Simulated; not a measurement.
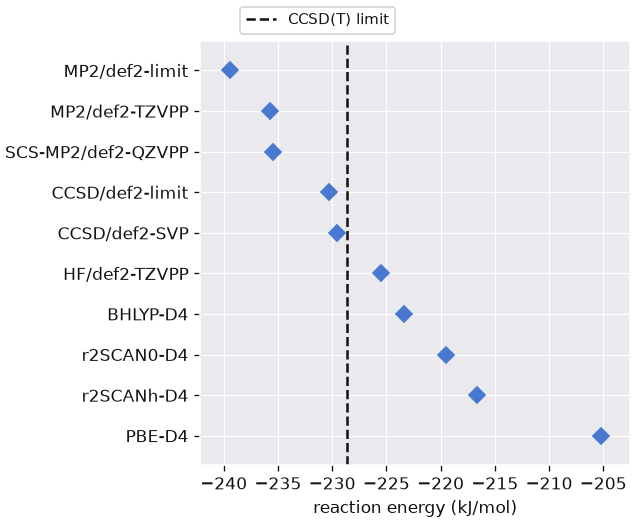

Electronic reaction energy of C₂H₇AlS ([CH3][AlH][S]C) + C₂H₅FS (CSCF) → CH₄AlFS (C[S][AlH][F]) + C₃H₈S (CCSC) (SMILES in brackets) at several levels (functionals in def2-TZVPP unless a basis is named), isolated molecules at PBE0-D4 triple-zeta geometries, minima by their frequencies, no zero-point or thermal terms. The line is frozen-core CCSD(T) at the basis limit (MP2 extrapolated from triple and quadruple zeta, plus CCSD(T) less MP2 in a smaller set). The distance of MP2/def2-TZVPP, SCS-MP2/def2-QZVPP and CCSD/def2-SVP to the limit includes basis error.

Which level comes closest to the line (CCSD(T) limit), and which misses most?

Closest CCSD/def2-SVP (−229.6 kJ/mol), against −228.6 kJ/mol; farthest PBE-D4 (−205.2 kJ/mol).

What do zero-point energy and temperature add?

Zero-point change 7.0 kJ/mol; at 298.15 K and 1 bar the CCSD(T) limit plus thermal terms gives an enthalpy of reaction of −223.2 and a free energy of −218.0 kJ/mol (harmonic PBE0-D4 modes, ideal gas).

Note: one conformer of each flexible molecule.
